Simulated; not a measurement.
**SiF$_{4}$···CF$_{3}$ (doublet): density, localisation and related maps**

Input

```
crystal:
  periodic: [false, false, false]
  atoms:
    - {symbol: F, position_ang: [-0.598335, -0.137664, 0.175151]}
    - {symbol: Si, position_ang: [-0.373759, 0.496872, -1.589367]}
    - {symbol: F, position_ang: [0.725455, -0.577897, -1.971552]}
    - {symbol: F, position_ang: [-1.114661, 0.852832, -2.952514]}
    - {symbol: F, position_ang: [0.387236, 1.818036, -1.160789]}
    - {symbol: C, position_ang: [0.130507, -0.548721, 1.644623]}
    - {symbol: F, position_ang: [0.138162, -1.842217, 1.685572]}
    - {symbol: F, position_ang: [1.319042, -0.039676, 1.605480]}
    - {symbol: F, position_ang: [-0.613447, -0.021465, 2.563396]}
basis:
  gaussian: {orbitals: def2-TZVPP}
magnetization: {spin_polarized: true, initial_magnetization: 1}
hamiltonian: {xc: pbe0, dispersion: d4}
output: {orbitals: {seedname: orbitals}}
```

Launched as:

```sh
dft run in.yaml --threads 4 --pin off --events-out ev --progress --plain --max-ram 66560MiB --backend cpu
```

A transition-state structure; geometry: PBE0-D4/def2-TZVP.

The calculation used an electronic-structure code, UKS PBE0-D4/def2-TZVPP.

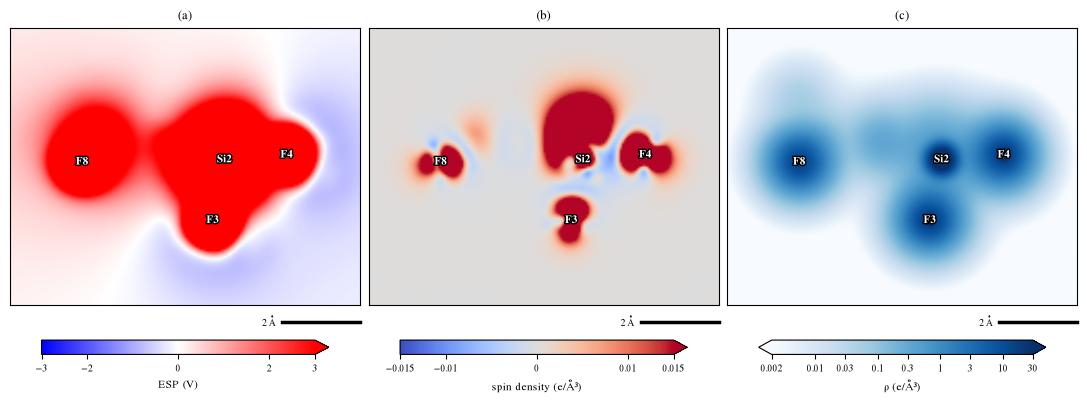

Figure 1. (a) electrostatic potential; (b) spin density (α minus β); (c) electron density on the plane of atoms F3, Si2 and F4.

### What do the fields say about this system?

- The section cuts through Si and F sites.
- Si–F (1.58 Å): ρ at the midpoint is about 1.2 e/Å³.
- The unpaired spin (1 electron) lies mostly on Si2 (about 0.5) and C6 (about 0.2), in electrons by Hirshfeld's partition.
- Outside the dense part of the complex the potential is most negative (−0.8 V) near F4.

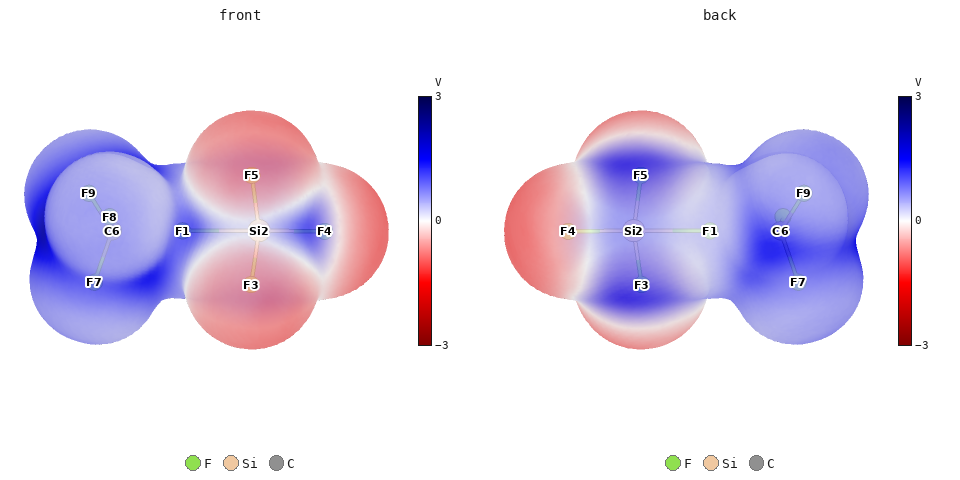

Figure 2. The electrostatic potential painted on the density surface at 0.002 e/bohr³, seen from the front and from behind; the colour scale runs from red (negative) to blue (positive).

### Describe the electrostatic potential map.

The most negative region (about −0.8 V) lies over F4, the most positive (about +2.0 V) over C6.

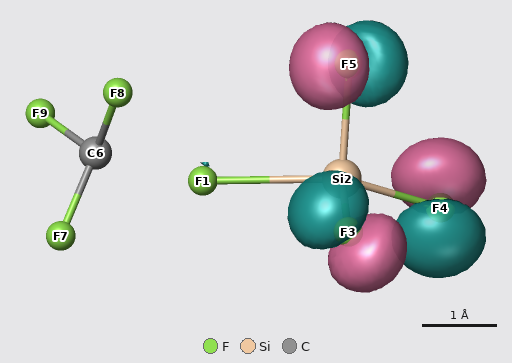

Figure 3. The HOMO−1 (α) at ±0.2 Å⁻³ᐟ² (teal and pink are the two phases), seen at a tilt.

### Where does this orbital lie, and at what energy?

By Hirshfeld shares it lies mainly on F4 (about 35 %), F5 (about 30 %) and F3 (about 30 %); largely a combination of lone pairs on F4, F5 and F3. Its energy is −11.90 eV.

The PBE0-D4/def2-TZVPP run behind this (9 atoms in its input) needed 8 s of wall time on 4 threads of AMD EPYC 7R13. The host was shared, and the program was a development build.
